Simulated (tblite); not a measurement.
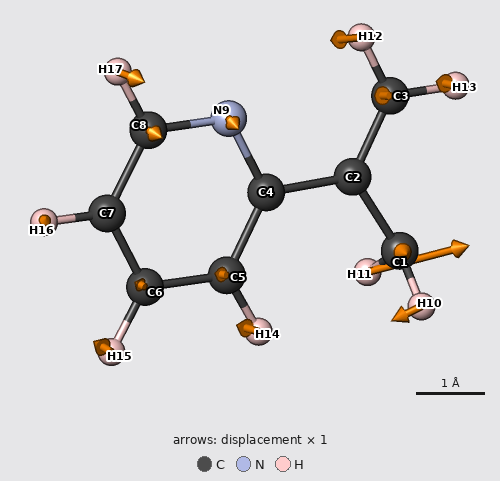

A relaxation of C8H8N (multiplicity 2). The starting structure is drawn; orange arrows show the displacements, at their true length. The two geometries are superimposed by the best rigid fit.

Style: ball-and-stick. Shown at a tilt.

Computed with GFN2-xTB geometry optimisation, gas phase in tblite 0.8.0. 

Question: Atoms of which element are displaced furthest, and by how much?

Answer: Hydrogen: up to 1.78 Å, against 0.46 Å for carbon.

Question: What did the optimiser do to the structure, and how much energy did it gain?

Answer: Over 120 geometry steps the energy falls by 1.055 eV. The largest move after the best rigid fit is that of H11, 1.78 Å. By element the largest moves are H 1.78 Å, C 0.46 Å, N 0.32 Å. Near-neighbour distances that change, for instance: C1–C2 1.466 → 1.379 Å, C2–C3 1.328 → 1.379 Å, C8–N9 1.365 → 1.318 Å, C4–N9 1.371 → 1.330 Å. Among the angles between lasting bonds that change: C2–C1–H11 113.3° → 120.4°, C2–C1–H10 116.1° → 122.2°, C2–C3–H12 124.8° → 120.5°. Among other motions, torsion angles change about C2–C4 by about 35°. The run took 0.67 s on 1 thread of Arm Neoverse V2 (shared host).
